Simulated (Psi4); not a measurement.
# CH2BCl2F (SMILES FB(Cl)CCl): MP3/6-31G(d) (spherical functions)

What is the vertical ionisation energy of CH2BCl2F at MP3/6-31G* (spherical functions)? 

The calculation is run with Psi4 1.11.

1 further run of the same task is left out (set aside as unsound or not needed).

## (1) The molecule

CH2BCl2F: 7 atoms, total charge 0, spin state singlet. As SMILES, `FB(Cl)CCl`. The coordinates come from a PBE0-D4/def2-TZVP relaxation. This is one conformer, not always the lowest.

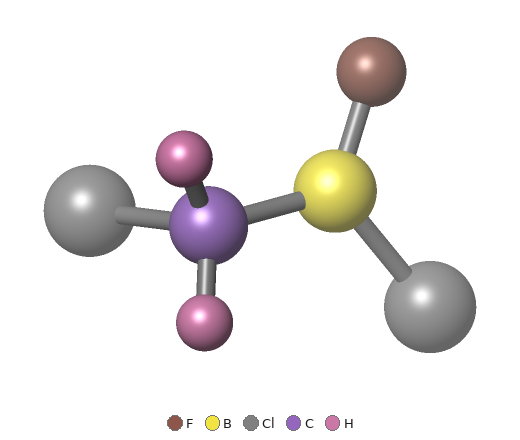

Viewed from a chosen angle; fluorine brown, boron yellow, chlorine grey, carbon purple, hydrogen pink.

## (2) A single-point energy at MP3/6-31G(d) (spherical functions)

Input file run.py:

```python
import psi4

psi4.set_memory('2200 MB')
psi4.set_num_threads(1)
psi4.set_output_file('output.dat', False)

mol = psi4.geometry("""
0 1
F      2.73896905    -1.45168761     1.92506400
B      0.67066380    -1.41143644     0.54820955
Cl    -0.46959694    -4.27777303    -0.63022366
C     -0.67406531     1.16426027    -0.04006219
Cl     0.91595025     2.27485231    -2.82211699
H     -0.39608660     2.57815335     1.43033370
H     -2.67018301     0.99512978    -0.49756489
units bohr
symmetry c1
""")

psi4.set_options({
    'puream': True,
    'e_convergence': 1e-09,
    'd_convergence': 1e-08,
    'scf_type': 'pk',
    'num_frozen_docc': 13,
    'mp_type': 'conv',
})

E = psi4.energy("mp3/6-31G*")
print(f'total energy {E:.8f} hartree = {E * 27.211386:.5f} eV')
```

Launch:

```sh
python run.py
```

output.dat:

```text
[...]
  Running in c1 symmetry.
[...]
  Nuclear repulsion =  251.699498220549771
[...]
  Multiplicity = 1
[...]
  Nalpha       = 28
  Nbeta        = 28
[...]
    Number of basis functions: 82
[...]
   @RHF iter   1: -1082.16690148162343   -5.39131e-01   3.98570e-03 DIIS/ADIIS
[...]
   @RHF iter  12: -1082.22297085302648   -3.86535e-12   5.43422e-09 DIIS
[...]
    Orbital Energies [Eh]
    ---------------------
    Doubly Occupied:
       1A   -104.828808     2A   -104.827331     3A    -26.331686
       4A    -11.294452     5A    -10.571014     6A    -10.566469
       7A     -8.039066     8A     -8.036855     9A     -8.036418
      10A     -8.035025    11A     -8.031632    12A     -8.031476
      13A     -7.732825    14A     -1.645450    15A     -1.155626
      16A     -1.127659    17A     -0.937445    18A     -0.803409
      19A     -0.724330    20A     -0.703254    21A     -0.666782
      22A     -0.625434    23A     -0.575485    24A     -0.541403
      25A     -0.494805    26A     -0.482194    27A     -0.453290
      28A     -0.442087
[...]
  @RHF Final Energy: -1082.22297085302648
   => Energetics <=
    Nuclear Repulsion Energy =            251.6994982205497706
    One-Electron Energy =               -1996.3615205227172282
    Two-Electron Energy =                 662.4390514491410613
    Total Energy =                      -1082.2229708530264816
[...]
 Multipole Moments:
 ------------------------------------------------------------------------------------
     Multipole            Electronic (a.u.)      Nuclear  (a.u.)        Total (a.u.)
 ------------------------------------------------------------------------------------
 L = 1.  Multiply by 2.5417464519 to convert [e a0] to [Debye]
 Dipole X            :          2.3119429           -2.8937503           -0.5818074
 Dipole Y            :         -3.0712362            3.3574661            0.2862299
 Dipole Z            :          0.3303956            0.2293251            0.5597207
 Magnitude           :                                                    0.8565715
[...]
	SCS-MP2 Total Energy (a.u.)        : -1082.83038908475100
	SOS-MP2 Total Energy (a.u.)        : -1082.82074473529178
[...]
	SOS-PI-MP2 Total Energy (a.u.)     : -1082.86672734161994
[...]
	MP2 Total Energy (a.u.)            : -1082.84967778366899
[...]
	SCS-MP3 Total Energy (a.u.)        : -1082.83856071292212
[...]
	MP3 Total Energy (a.u.)            : -1082.88236429635367
[...]
```

On the terminal:

```text
total energy -1082.88236430 hartree = -29466.73001 eV
```

It took 4.8 s on 1 thread of AMD EPYC 9R45 (Zen 5), shared host; peak memory 0.45 GiB.

## (3) The doublet cation at the same level

Input file ch2bcl2f.json:

```json
{
 "schema_name": "qcschema_input",
 "schema_version": 1,
 "molecule": {
  "schema_name": "qcschema_molecule",
  "schema_version": 2,
  "symbols": ["F", "B", "Cl", "C", "Cl", "H", "H"],
  "geometry": [2.73896905, -1.45168761, 1.925064, 0.6706638, -1.41143644, 0.54820955, -0.46959694, -4.27777303, -0.63022366, -0.67406531, 1.16426027, -0.04006219, 0.91595025, 2.27485231, -2.82211699, -0.3960866, 2.57815335, 1.4303337, -2.67018301, 0.99512978, -0.49756489],
  "molecular_charge": 1,
  "molecular_multiplicity": 2,
  "fix_symmetry": "c1"
 },
 "driver": "energy",
 "model": {
  "method": "mp3",
  "basis": "6-31G*"
 },
 "keywords": {
  "reference": "uhf",
  "puream": true,
  "e_convergence": 1e-09,
  "d_convergence": 1e-08,
  "scf_type": "pk",
  "num_frozen_docc": 13,
  "maxiter": 100,
  "mp_type": "conv"
 }
}
```

Launch:

```sh
psi4 --qcschema ch2bcl2f.json -n 1 --memory 2200MB
```

stdout:

```text
[...]
  Running in c1 symmetry.
[...]
  Nuclear repulsion =  251.699498220549771
[...]
  Multiplicity = 2
[...]
  Nalpha       = 28
  Nbeta        = 27
[...]
    Number of basis functions: 82
[...]
   @UHF iter   1: -1081.72252616838909   -9.47560e-02   4.81174e-03 ADIIS/DIIS
[...]
   @UHF iter  26: -1081.83238548201098   -2.50111e-12   7.43348e-09 DIIS
[...]
   @S^2 Observed:                7.592121940E-01
[...]
    Orbital Energies [Eh]
    ---------------------
    Alpha Occupied:
       1A   -105.215950     2A   -105.000691     3A    -26.510610
       4A    -11.548105     5A    -10.951360     6A    -10.741738
       7A     -8.436897     8A     -8.414328     9A     -8.410932
      10A     -8.209707    11A     -8.207589    12A     -8.206807
      13A     -7.937886    14A     -1.821785    15A     -1.513275
      16A     -1.303846    17A     -1.213334    18A     -0.989334
      19A     -0.940781    20A     -0.915499    21A     -0.889879
      22A     -0.870876    23A     -0.860123    24A     -0.824550
      25A     -0.775214    26A     -0.726794    27A     -0.658319
      28A     -0.645934
    Alpha Virtual:
[...]
  @UHF Final Energy: -1081.83238548201098
   => Energetics <=
    Nuclear Repulsion Energy =            251.6994982205497706
    One-Electron Energy =               -1982.7513080403987260
    Two-Electron Energy =                 649.2194243378380634
    Total Energy =                      -1081.8323854820109773
  UHF NO Occupations:
  HONO-2 :   26  A 1.9988572
  HONO-1 :   27  A 1.9971104
[...]
 Multipole Moments:
 ------------------------------------------------------------------------------------
     Multipole            Electronic (a.u.)      Nuclear  (a.u.)        Total (a.u.)
 ------------------------------------------------------------------------------------
 L = 1.  Multiply by 2.5417464519 to convert [e a0] to [Debye]
 Dipole X            :          2.1930970           -2.8937503           -0.7006533
 Dipole Y            :         -0.8468587            3.3574661            2.5106074
 Dipole Z            :         -0.8966387            0.2293251           -0.6673137
 Magnitude           :                                                    2.6906081
[...]
	SCS-MP2 Total Energy (a.u.)        : -1082.42204240977730
	SOS-MP2 Total Energy (a.u.)        : -1082.41291811672454
[...]
	SOS-PI-MP2 Total Energy (a.u.)     : -1082.45757447324104
[...]
	MP2 Total Energy (a.u.)            : -1082.44029099588352
[...]
	SCS-MP3 Total Energy (a.u.)        : -1082.43055505889652
[...]
	MP3 Total Energy (a.u.)            : -1082.47434159236013
[...]
```

The result, in JSON:

```text
{
 "driver": "energy",
 "model": {
  "method": "mp3",
  "basis": "6-31G*"
 },
 "success": true,
 "return_result": -1082.4743415923601,
 "properties": {
  "calcinfo_nbasis": 82,
  "calcinfo_nmo": 82,
  "calcinfo_nalpha": 28,
  "calcinfo_nbeta": 27,
  "calcinfo_natom": 7,
  "nuclear_repulsion_energy": 251.69949822054977,
  "return_energy": -1082.4743415923601,
  "scf_one_electron_energy": -1982.7513080403987,
  "scf_two_electron_energy": 649.2194243378381,
  "scf_dipole_moment": [-0.7006533460534401, 2.510607361056877, -0.6673136654942666],
  "scf_total_energy": -1081.832385482011,
  "scf_iterations": 26,
  "mp2_same_spin_correlation_energy": -0.16134194870822677,
  "mp2_opposite_spin_correlation_energy": -0.4465635651642729,
  "mp2_singles_energy": 0.0,
  "mp2_doubles_energy": -0.6079055138724997,
  "mp2_correlation_energy": -0.607905513872538,
  "mp2_total_energy": -1082.4402909958835
 }
}
```

Run time: 7.8 s. Hardware: 1 thread of AMD EPYC 9R45 (Zen 5), shared host; peak memory 0.45 GiB.

## (4) Results

At MP3/6-31G* (spherical functions), 13 core orbitals frozen:

```
                                                                  quantity           value
                                            singlet CH2BCl2F: total energy  -1082.88236 Eh
                     singlet CH2BCl2F: HOMO energy (Hartree–Fock orbitals)       -12.03 eV
                     singlet CH2BCl2F: LUMO energy (Hartree–Fock orbitals)         2.84 eV
                   singlet CH2BCl2F: HOMO–LUMO gap (Hartree–Fock orbitals)        14.87 eV
            singlet CH2BCl2F: correlation energy (13 core orbitals frozen)      -659.4 mEh
                                              doublet cation: total energy  -1082.47434 Eh
doublet cation: HOMO energy (Hartree–Fock orbitals) (highest over α and β)       -17.55 eV
 doublet cation: LUMO energy (Hartree–Fock orbitals) (lowest over α and β)        -9.18 eV
              doublet cation: correlation energy (13 core orbitals frozen)      -642.0 mEh
                         doublet cation: ⟨S²⟩ of the reference determinant           0.759
                        vertical ionisation energy (to the doublet cation)       11.103 eV
```

**Reading.** Removing an electron at fixed nuclei costs 11.10 eV (1071 kJ/mol).
